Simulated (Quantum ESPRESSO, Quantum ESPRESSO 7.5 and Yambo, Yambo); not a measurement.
# Beyond one shot: BP (honeycomb monolayer)

Aim: iterate the self-energy on BP (honeycomb monolayer) and follow the gap from cycle to cycle.

Program: Quantum ESPRESSO 7.5 and Yambo 5.3.0. Level of theory: PBE and many-body steps on it, plane waves. Results are calculated unless marked as measured.

**1. Set-up**

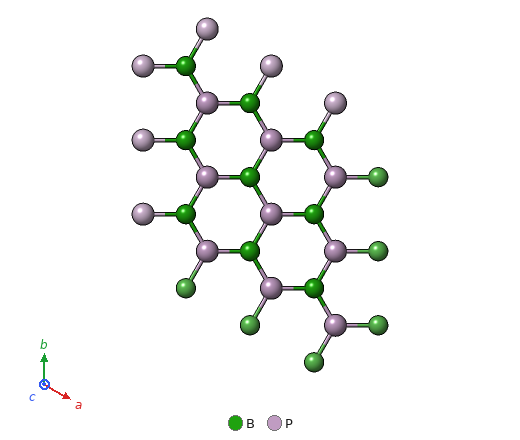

The cell as given, from above (boron green, phosphorus pink). 3×3×1 cells are drawn. Some periodic images of atoms are drawn too.

The cell holds 2 atoms: 1 B and 1 P. Cell: a = 3.213 Å, b = 3.213 Å, c = 14.000 Å, α = 90.0°, β = 90.0°, γ = 120.0°. Vacuum lies along c.

The structure was relaxed with PBE. The runs that relaxed it are not among those shown.

**2. Empty states on the mesh, 6×6×1 mesh, 62 bands**

This step: Quantum ESPRESSO 7.5; DFT, PBE, plane waves, norm-conserving pseudopotentials.

The sums over transitions need many empty states on a uniform mesh; this step solves for them.

File pw.in:

```
&control
  calculation = 'nscf'
  prefix = 'x'
  outdir = 'o'
  pseudo_dir = 'pseudo'
/
&system
  ibrav = 0
  nat = 2
  ntyp = 2
  ecutwfc = 68.0
  nbnd = 62
  force_symmorphic = .true.
/
&electrons
  conv_thr = 1e-9
  electron_maxstep = 80
  diago_full_acc = .true.
  diago_thr_init = 5e-6
/
ATOMIC_SPECIES
  B 10.81 B.upf
  P 30.974 P.upf
CELL_PARAMETERS angstrom
  3.2129854180 -0.0000000000 0.0000000000
  -1.6064927090 2.7825269940 0.0000000000
  0.0000000000 0.0000000000 14.0000000000
ATOMIC_POSITIONS crystal
  B 0.3333333333 0.6666666667 0.5000000000
  P 0.6666666667 0.3333333333 0.5000000000
K_POINTS automatic
  6 6 1 0 0 0
```

Command:

```
$ OMP_NUM_THREADS=1 mpirun -n 8 pw.x -nk 4 -in pw.in > pw.out
```

The log of the run:

```text
Program PWSCF v.7.5 starts

     This program is part of the open-source Quantum ESPRESSO suite
     for quantum simulation of materials; please cite
         "P. Giannozzi et al., J. Phys.:Condens. Matter 21 395502 (2009);
         "P. Giannozzi et al., J. Phys.:Condens. Matter 29 465901 (2017);
         "P. Giannozzi et al., J. Chem. Phys. 152 154105 (2020);
     in publications or presentations arising from this work. More details at

     Atomic positions and unit cell read from directory:
     o/x.save/

     Message from routine setup:
[...]
k = 0.0000 0.3849 0.0000 (  7982 PWs)   bands (ev):

[...]
23.1326  25.0374  25.7139  25.8094  25.8855  25.9203  26.7400  27.6153
    27.6416  28.9734  29.1792  29.3137  30.6233  30.8557  31.0286  31.0329
    31.6434  31.7528  31.8997  32.0929  32.9647  33.3527

          k = 0.0000-0.5774 0.0000 (  8014 PWs)   bands (ev):

     [... further k-points ...]

     highest occupied, lowest unoccupied level (ev):    -2.4907   -1.5921

     XML data file, pseudopotentials, collected wavefunctions

=------------------------------------------------------------------------------=
   JOB DONE.
=------------------------------------------------------------------------------=
```

Elapsed: 3.9 s, on 8 MPI ranks of Arm Neoverse V1, shared host; peak memory 0.55 GiB; 31 s of CPU time.

This step gave:

```yaml
gap: 0.8986 eV
k_of_the_valence_top: 0.3333, 0.3333, 0
k_of_the_conduction_bottom: 0.3333, 0.3333, 0
least_direct_gap: 0.8986 eV
k_points_computed: 7
lowest_point_of_the_top_converged_band_above_the_valence_top: 32.52 eV
```

On this mesh the gap is 0.899 eV.

The density comes from a self-consistent run that is not shown.

**3. Conversion and set-up**

This step: Yambo 5.3.0; conversion and set-up on PBE, plane waves, norm-conserving pseudopotentials.

The states are converted to the many-body program's format and the q mesh is built.

Command:

```
$ (cd o/x.save; p2y > p2y.log; mv SAVE ../..); yambo > setup.log
```

The log of the run:

```text
 Yambo, version 5.3.0

 [02] CORE Variables Setup
 =========================

  [02.01] Unit cells
  ==================

  Cell kind             :  HCP
  Atoms in the cell     :  B  P
  number of B  atoms    :  1
  number of P  atoms    :  1

  List of atomic masses
  Mass of B     :  10.81000
  Mass of P     :  30.97400

  List of atomic coordinates    : [cc]
  B1       : -0.30358E-09   3.5055       13.228      order 1
  P1       :   3.03583   1.75274  13.22808  order 2

  Alat factors          :   6.07166   5.25821  26.45617 [a.u.]
  Direct lattice volume :  844.6422 [a.u.]
[...]
BZ  Q-points                                      :   36

 K/Q-points units:
 rlu = crystal or reduced units; cc = cartesian coordinates; iku = interal k-units

 Q [1]          [rlu]:  0.000000  0.000000  0.000000
 Q [2]          [rlu]: -0.77771E-17  0.16667       0.0000
 Q [3]          [rlu]: -0.15554E-16  0.33333       0.0000
 Q [4]          [rlu]:  0.23331E-16 -0.50000       0.0000
 Q [5]          [rlu]:  0.166667  0.166667  0.000000
 Q [6]          [rlu]:  0.166667  0.333333  0.000000
 Q [7]          [rlu]:  0.333333  0.333333  0.000000

  [03.01] X indexes
  =================

   [03.01.01] Sigma indexes
   ========================

 [06] Game Over & Game summary
```

**4. G0W0**

Now the one-shot GW correction: screening in the RPA, then the self-energy of the levels asked for.

This step: G0W0 on PBE, plane waves, norm-conserving pseudopotentials.

File gw1.in:

```
HF_and_locXC
gw0
dyson
ppa
em1d
rim_cut
rim_w
RandQpts= 3000000
RandGvec= 100 RL
CUTGeo= "slab z"
RandGvecW= 9 RL
EXXRLvcs= 68 Ry
VXCRLvcs= 272 Ry
Chimod= "HARTREE"
% BndsRnXp
 1 | 62 |
%
NGsBlkXp= 9.5 Ry
% LongDrXp
 1 | 1 | 0 |
%
% GbndRnge
 1 | 62 |
%
DysSolver= "n"
ExtendOut
PPAPntXp= 27.21138 eV
% QPkrange
 1 | 7 | 1 | 8 |
%
```

Command:

```
$ OMP_NUM_THREADS=1 mpirun -n 8 yambo -F gw1.in -J gw1 -C gw1 > gw1.log
```

The log of the run:

```text
 Yambo, version 5.3.0

 [02] CORE Variables Setup
 =========================

  [... cell, symmetries and grids as in the set-up ...]

  [02.05] Energies & Occupations
  ==============================

  [X] === General ===
  [X] Electronic Temperature                        :  0.000000  0.000000 [eV K]
  [X] Bosonic    Temperature                        :  0.000000  0.000000 [eV K]
  [X] Finite Temperature mode                       : no
  [X] El. density                                   :  0.63917E+23 [cm-3]
  [X] Fermi Level                                   : -2.490659 [eV]

  [X] === Gaps and Widths ===
  [X] Conduction Band Min                           :  0.898581 [eV]
  [X] Valence Band Max                              :  0.000000 [eV]
  [X] Filled Bands                                  :   4
  [X] Empty Bands                                   :    5   62
  [X] Direct Gap                                    :  0.898581 [eV]
  [X] Direct Gap localized at k                     :   7
  [X] Indirect Gap                                  :  0.898581 [eV]
  [X] Indirect Gap between kpts                     :   7   7
  [X] Last valence band width                       :  2.797049 [eV]
  [X] 1st conduction band width                     :  3.651640 [eV]

 [03] Transferred momenta grid and indexing
 ==========================================

 IBZ Q-points                                      :   7
 BZ  Q-points                                      :   36

 K/Q-points units:
 rlu = crystal or reduced units; cc = cartesian coordinates; iku = interal k-units

 Q [1]          [rlu]:  0.000000  0.000000  0.000000
 Q [2]          [rlu]: -0.77771E-17  0.16667       0.0000
 Q [3]          [rlu]: -0.15554E-16  0.33333       0.0000
 Q [4]          [rlu]:  0.23331E-16 -0.50000       0.0000
 Q [5]          [rlu]:  0.166667  0.166667  0.000000
 Q [6]          [rlu]:  0.166667  0.333333  0.000000
 Q [7]          [rlu]:  0.333333  0.333333  0.000000

 [04] Coloumb potential Random Integration (RIM)
 ===============================================

 Performing RIM of v_slab

  [04.01] RIM initialization
  ==========================

  * Diagonal components only detected *

  8 x (sBL volume)        :  0.065261 [a.u.]
  sBZ random points       :  3000000
  Points outside the sBZ  :  24000829
  RL volume               :  0.293675 [a.u.]
  Integrated volume       :  0.293665 [a.u.]

  [04.02] RIM integrals
  =====================

  Gamma point sphere radius             :  0.046762 [a.u.]
  Points outside the sphere             :  2398884
  [Int_sBZ(q=0) 1/q^2]*(Vol_sBZ)^(-1/3) =:  7.556487
                                 should be <:  7.795600

  Summary of Coulomb integrals for non-metallic bands |Q|[au] RIM/Bare

  Q [1] 0.100000E-4 0.969327 * Q [2] 0.199155 1.031047
  Q [5] 0.344946 1.033524 * Q [3] 0.398309 1.028817
  Q [6] 0.526914 1.019107 * Q [4] 0.597464 1.015072
  Q [7] 0.689892 1.011634
  Non-periodic chartesian directions : none
  Optical renormalization            :  26.45617 [au]
  Polarizability dimension           : length

 [05] Coloumb potential CutOffslab
 =================================

 Cut directionsZ
 Slab Cutoff:Z
 Symmetry test passed : yes

 [06] Dipoles
 ============

  [06.01] Setup: observables and procedures
  =========================================

 [07] Dynamic Dielectric Matrix (PPA)
 ====================================

 [SLK-Inversion]  Pools        :  2
 [SLK-Inversion]  BLACS grid   :  2  2

 [WR./gw1//ndb.pp]---------------------------------------------------------------
  Brillouin Zone Q/K grids (IBZ/BZ)                :    7   36    7   36
  RL vectors                                       :  10053 [WF]
  Coulomb cutoff potential                         : slab z
  Electronic Temperature                           :  0.000000 [K]
  Bosonic    Temperature                           :  0.000000 [K]
  PPA    diel. fun.  energies                      : Perdew, Burke & Ernzerhof(X)+Perdew, Burke & Ernzerhof(C)
[...]
<2|nlXC|2> = -13.98771 -0.10006E-16 <2|lXC|2> = -10.11511 -0.38984E-29
 <3|nlXC|3> = -16.22673 -0.35809E-17 <3|lXC|3> = -13.54004  0.18882E-15
 <4|nlXC|4> = -16.22674  0.13887E-16 <4|lXC|4> = -13.54005 -0.23602E-16
 <5|nlXC|5> = -1.492942 -0.18575E-17 <5|lXC|5> = -4.001646 -0.11801E-16
 <6|nlXC|6> = -6.549077 -0.57219E-17 <6|lXC|6> = -11.86839 -0.94408E-16
[...]
Corrections @ K [2] :  [eV]
[...]
Corrections @ K [3] :  [eV]
[...]
Corrections @ K [4] :  [eV]
[...]
Corrections @ K [5] :  [eV]
[...]
Corrections @ K [6] :  [eV]
[...]
Corrections @ K [7] :  [eV]
[...]
<6|nlXC|6> = -3.315391  0.27037E-17 <6|lXC|6> = -7.644866 -0.47204E-16
 <7|nlXC|7> = -5.011798 -0.56466E-18 <7|lXC|7> = -10.95562 -0.31043E-28
 <8|nlXC|8> = -4.846624  0.15492E-17 <8|lXC|8> = -10.16078  0.18882E-15

  [08.01] Hartree-Fock occupations report
  =======================================

  [Hartree-Fock] === General ===
  [Hartree-Fock] Electronic Temperature             :  0.000000  0.000000 [eV K]
  [Hartree-Fock] Bosonic    Temperature             :  0.000000  0.000000 [eV K]
  [Hartree-Fock] Finite Temperature mode            : no
  [Hartree-Fock] El. density                        :  0.63917E+23 [cm-3]
  [Hartree-Fock] Fermi Level                        : -2.490659 [eV]

  [Hartree-Fock] === Gaps and Widths ===
  [Hartree-Fock] Conduction Band Min                :  4.287103 [eV]
  [Hartree-Fock] Valence Band Max                   : -1.017272 [eV]
  [Hartree-Fock] Filled Bands                       :   4
  [Hartree-Fock] Empty Bands                        :    5   62
  [Hartree-Fock] Direct Gap                         :  5.304375 [eV]
  [Hartree-Fock] Direct Gap localized at k          :   7
  [Hartree-Fock] Indirect Gap                       :  5.304375 [eV]
  [Hartree-Fock] Indirect Gap between kpts          :   7   7
  [Hartree-Fock] Last valence band width            :  4.734672 [eV]
  [Hartree-Fock] 1st conduction band width          :  5.656622 [eV]

 [09] Dyson equation: Newton solver
 ==================================

  [09.01] RIM-W interpolation
  ===========================

  [WARNING] RIM-W works only for 2D semiconductors with slab cutoff
  Found compatible q grid: 2D
  q_min[ 1 ]:  0.16667      0.13798E-11   0.0000     [rlu]
   0.166667  0.083333  0.000000 [iku]
  q_min[ 2 ]:  0.77771E-17  0.16667       0.0000     [rlu]
   0.77771E-17  0.16667       0.0000     [iku]
  G-vectors :   9
  G-vectors loaded:   63
  Number of interpolated frequencies:  2

  Evaluating coefficients q = 0
  Evaluating coefficients q = 0

  [09.02] RIM-W integrals
  =======================

  8 x (sBL volume)        :  0.065261 [a.u.]
  sBZ random points       :  3000000
  Points outside the sBZ  :  24000829
  RL volume               :  0.293675 [a.u.]
  Integrated volume       :  0.293665 [a.u.]

  [09.03] RIM integrals
  =====================

  Comparison between head Wc = W - v averages: < Wc > [au] RIM-W/RIM

   < -Wc [Q = 1] > 0.475570E-1 0.101064E-3 * < -Wc [Q = 2] > 0.004699 0.004475
   < -Wc [Q = 3] > 0.749521E-3 0.729220E-3 * < -Wc [Q = 4] > 0.237672E-3 0.234471E-3
   < -Wc [Q = 5] > 0.001117 0.001078 * < -Wc [Q = 6] > 0.340794E-3 0.335176E-3
   < -Wc [Q = 7] > 0.156844E-3 0.155284E-3

  Comparison between head Wc = W - v averages: < Wc > [au] RIM-W/RIM

   < -Wc [G = 1,G`=0] > 0.475570E-1 0.101064E-3 * < -Wc [G = 2,G`=0] >-0.002528 0.000000
   < -Wc [G = 3,G`=0] >-0.002528 0.000000 * < -Wc [G = 4,G`=0] > 0.216807E-3  0.00000
   < -Wc [G = 5,G`=0] > 0.216807E-3  0.00000 * < -Wc [G = 6,G`=0] >-0.751395E-4  0.00000
   < -Wc [G = 7,G`=0] >-0.751395E-4  0.00000 * < -Wc [G = 8,G`=0] >-0.473313E-5  0.00000
   < -Wc [G = 9,G`=0] >-0.473313E-5  0.00000

 [10] G0W0 (W PPA)
 =================

 [  GW  ] Bands range     :    1   62
 [GW/PPA] G damping       :  0.100000 [eV]

 QP @ state[ 1 ] K range:   1   7
 QP @ state[ 1 ] b range:   1   8

  Sc/G bands                                       :    1   62
  Sc/G damping                                     :  0.100000 ev
  Sc bands terminator                              : no
  Sx RL components                                 :   7923

  QP @ state[ 1 ] K range                          :   1   7
  QP @ state[ 1 ] b range                          :   1   8
  GF energies kind                                 : Perdew, Burke & Ernzerhof(X)+Perdew, Burke & Ernzerhof(C)
  GF WF`s kind                                     : Perdew, Burke & Ernzerhof(X)+Perdew, Burke & Ernzerhof(C)
  Xs energies kind                                 : Perdew, Burke & Ernzerhof(X)+Perdew, Burke & Ernzerhof(C)
  Xs WF`s kind                                     : Perdew, Burke & Ernzerhof(X)+Perdew, Burke & Ernzerhof(C)

 [14] Game Over & Game summary
```

Numbers from this step:

| Item | Value |
| --- | --- |
| G0W0 gap on the mesh | 1.847 eV |
| starting gap on the mesh | 0.8986 eV |
| k of the valence top | 0.3333, 0.3333, 0 |
| k of the conduction bottom | 0.3333, 0.3333, 0 |
| least direct G0W0 gap on the computed points | 1.847 eV |
| Z at the valence top | 0.6733 |
| Z at the conduction bottom | 0.6692 |

The gap on the mesh goes from 0.90 eV to 1.85 eV, a correction of +0.95 eV.

**5. evGW0, cycle 1**

This step: evGW0 on PBE, plane waves, norm-conserving pseudopotentials.

gw2.in, as its differences from gw1.in of step 4:

```diff
@@ -30 +30,2 @@
 %
+GfnQPdb= "E < ./gw1/ndb.QP"
```

Command:

```
$ OMP_NUM_THREADS=1 mpirun -n 8 yambo -F gw2.in -J gw2,gw1_W -C gw2 > gw2.log
```

The log of the run:

```text
 Yambo, version 5.3.0

 [02] CORE Variables Setup
 =========================

  [... cell, symmetries and grids as in the set-up ...]

  [02.05] Energies & Occupations
  ==============================

  [X] === General ===
  [X] Electronic Temperature                        :  0.000000  0.000000 [eV K]
  [X] Bosonic    Temperature                        :  0.000000  0.000000 [eV K]
  [X] Finite Temperature mode                       : no
  [X] El. density                                   :  0.63917E+23 [cm-3]
  [X] Fermi Level                                   : -2.490659 [eV]

  [X] === Gaps and Widths ===
  [X] Conduction Band Min                           :  0.898581 [eV]
  [X] Valence Band Max                              :  0.000000 [eV]
  [X] Filled Bands                                  :   4
  [X] Empty Bands                                   :    5   62
  [X] Direct Gap                                    :  0.898581 [eV]
  [X] Direct Gap localized at k                     :   7
  [X] Indirect Gap                                  :  0.898581 [eV]
  [X] Indirect Gap between kpts                     :   7   7
  [X] Last valence band width                       :  2.797049 [eV]
  [X] 1st conduction band width                     :  3.651640 [eV]

 [03] Transferred momenta grid and indexing
 ==========================================

 IBZ Q-points                                      :   7
 BZ  Q-points                                      :   36

 K/Q-points units:
 rlu = crystal or reduced units; cc = cartesian coordinates; iku = interal k-units

 Q [1]          [rlu]:  0.000000  0.000000  0.000000
 Q [2]          [rlu]: -0.77771E-17  0.16667       0.0000
 Q [3]          [rlu]: -0.15554E-16  0.33333       0.0000
[...]
[G+QP] Direct Gap localized at k                  :   7
  [G+QP] Indirect Gap                               :  1.847263 [eV]
  [G+QP] Indirect Gap between kpts                  :   7   7
  [G+QP] Last valence band width                    :  2.938256 [eV]
  [G+QP] 1st conduction band width                  :  3.756535 [eV]

  [coarse-grid] Minimum Bare Gap        [ev]:  0.898581
  [coarse-grid] Minimum Gap Correction  [ev]:  0.948682

  Eqp @ K [1]
  -13.39317  -4.33770  -1.60183  -1.60199   4.19652   6.01468   6.01484   5.34493
  Eqp @ K [2]
  -13.00560  -3.86717  -3.50385  -2.31632   5.14470   4.89812   5.87381   6.16289
  Eqp @ K [3]
  -11.91451  -6.59248  -3.31476  -2.49687   4.37976   4.54129   6.30560   7.45187
  Eqp @ K [4]
  -10.70203  -8.51890  -3.70507  -1.07799   2.36963   4.02682   8.54991   9.14709
  Eqp @ K [5]
  -12.20454  -5.41526  -3.83996  -2.93826   5.60380   6.09138   5.96648   7.61253
  Eqp @ K [6]
  -10.88533  -7.73529  -4.97411  -1.25493   2.97982   6.15856   7.86214   8.40640
  Eqp @ K [7]
  -10.07271  -8.16505  -6.39425   0.00000   1.84726   7.20421   8.54204   9.61827

 [08] Dipoles
 ============

  [08.01] Setup: observables and procedures
  =========================================

 [09] Dynamic Dielectric Matrix (PPA)
 ====================================

  Sc/G bands                                       :    1   62
  Sc/G damping                                     :  0.100000 ev
  Sc bands terminator                              : no
  Sx RL components                                 :   7923

  QP @ state[ 1 ] K range                          :   1   7
  QP @ state[ 1 ] b range                          :   1   8
  GF energies kind                                 : Perdew, Burke & Ernzerhof(X)+Perdew, Burke & Ernzerhof(C)+ E < ./gw1/ndb.QP + @E Fit
  GF WF`s kind                                     : Perdew, Burke & Ernzerhof(X)+Perdew, Burke & Ernzerhof(C)
  Xs energies kind                                 : Perdew, Burke & Ernzerhof(X)+Perdew, Burke & Ernzerhof(C)
  Xs WF`s kind                                     : Perdew, Burke & Ernzerhof(X)+Perdew, Burke & Ernzerhof(C)

 [16] Game Over & Game summary
```

Numbers from this step:

- quasiparticle gap on the mesh: 2.066 eV
- gap of the density functional on the mesh: 0.8986 eV
- k of the valence top: 0.3333, 0.3333, 0
- k of the conduction bottom: 0.3333, 0.3333, 0
- least direct quasiparticle gap on the computed points: 2.066 eV
- Z at the valence top: 0.6771
- Z at the conduction bottom: 0.7314

Against G0W0 in Yambo (6×6×1 mesh, 62 bands, screening to 129.3 eV, Godby-Needs plasmon pole), the gap moves by +0.218 eV.

The program's own table gives 2.320 eV, which is too large where the input levels are shifted: this version takes Σc at the unshifted level E₀, yet steps from the shifted one. The value above is the Newton step from E₀, E₀ + Z(Σc + Σx − Vxc), rebuilt from the printed columns.

(Part 1 of 2 ends here.)

[Paths, hosts, dates, memory and timing lines, banners, echoed tables and standing remarks are left out of the program output.]

[Logs are printed without paths, hosts, clocks, repeated set-up lines and the standing remarks that a program may print on its own settings, such as how far it seeks lower states.]

[Runs of the session that timed out or met a known fault of the program may be left out.]

[Hosts, paths, dates, database ids (printed as entryN), source tags and the programs' standing remarks are cut or masked in the printed files.]
